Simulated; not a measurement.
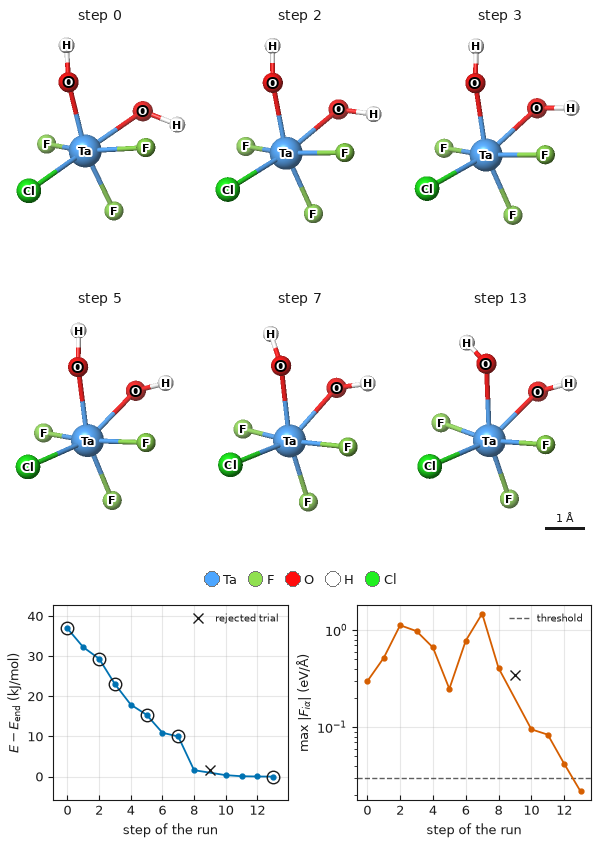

Frames of a relaxation of TaH₂O₂ClF₃ (multiplicity 2), marked on the history of the run. A ball-and-stick model, seen at a tilt.

The run was meant to prepare an end point of a later path (reaction) calculation, from a guessed geometry; whether the relaxed structure still is that end point isn't judged here.

These are results of UKS PBE/def2-SVP, not measurements. Set-up: collinear spin; force threshold 0.03 eV/Å; at most 50 steps.

Q: What happens along the run?

A: After 12 accepted moves (13 points after the start) the energy has fallen by 36.9 kJ/mol. The largest force component goes from 0.3 to 0.022 eV/Å. The line search rejected the trial step at point 9 of the run, counted from 0. The largest move after the best rigid fit is that of an H atom, 0.78 Å. Largest moves by element: H 0.78 Å, O 0.47 Å, F 0.38 Å, Cl 0.21 Å, Ta 0.21 Å. Among the contacts that change: O–Ta 1.923 → 2.084 Å, O–Ta 2.168 → 2.103 Å, F–Ta 1.930 → 1.903 Å, F–Ta 1.903 → 1.882 Å. Among the angles between lasting bonds that change: Ta–O–H 160.5° → 113.7°, O–Ta–O 81.2° → 63.8°, Cl–Ta–O 172.8° → 158.9°. Cost: 27 s on 4 threads of Intel(R) Xeon(R) 6975P-C (Granite Rapids) (shared host), peak memory 0.29 GiB. From step 0 to 2: an H atom moves most (0.33 Å), energy −7.53 kJ/mol. From step 2 to 3: an H atom moves most (0.19 Å), energy −6.33 kJ/mol. From step 3 to 5: an H atom moves most (0.30 Å), energy −7.65 kJ/mol. From step 5 to 7: an H atom moves most (0.34 Å), energy −5.41 kJ/mol. From step 7 to 13: an H atom moves most (0.28 Å), energy −10.0 kJ/mol.

```json
{"step": "0", "E − E(0), kJ/mol": "0.00", "largest force component, eV/Å": "0.2980", "note": ""}
{"step": "1", "E − E(0), kJ/mol": "-4.67", "largest force component, eV/Å": "0.5186", "note": ""}
{"step": "2", "E − E(0), kJ/mol": "-7.53", "largest force component, eV/Å": "1.1261", "note": ""}
{"step": "3", "E − E(0), kJ/mol": "-13.87", "largest force component, eV/Å": "0.9796", "note": ""}
{"step": "4", "E − E(0), kJ/mol": "-18.98", "largest force component, eV/Å": "0.6642", "note": ""}
{"step": "5", "E − E(0), kJ/mol": "-21.52", "largest force component, eV/Å": "0.2489", "note": ""}
{"step": "6", "E − E(0), kJ/mol": "-25.99", "largest force component, eV/Å": "0.7804", "note": ""}
{"step": "7", "E − E(0), kJ/mol": "-26.92", "largest force component, eV/Å": "1.4836", "note": ""}
{"step": "8", "E − E(0), kJ/mol": "-35.32", "largest force component, eV/Å": "0.4076", "note": ""}
{"step": "9", "E − E(0), kJ/mol": "-35.17", "largest force component, eV/Å": "0.3439", "note": "rejected"}
{"step": "10", "E − E(0), kJ/mol": "-36.56", "largest force component, eV/Å": "0.0951", "note": ""}
{"step": "11", "E − E(0), kJ/mol": "-36.82", "largest force component, eV/Å": "0.0839", "note": ""}
{"step": "12", "E − E(0), kJ/mol": "-36.89", "largest force component, eV/Å": "0.0420", "note": ""}
{"step": "13", "E − E(0), kJ/mol": "-36.92", "largest force component, eV/Å": "0.0218", "note": ""}
```
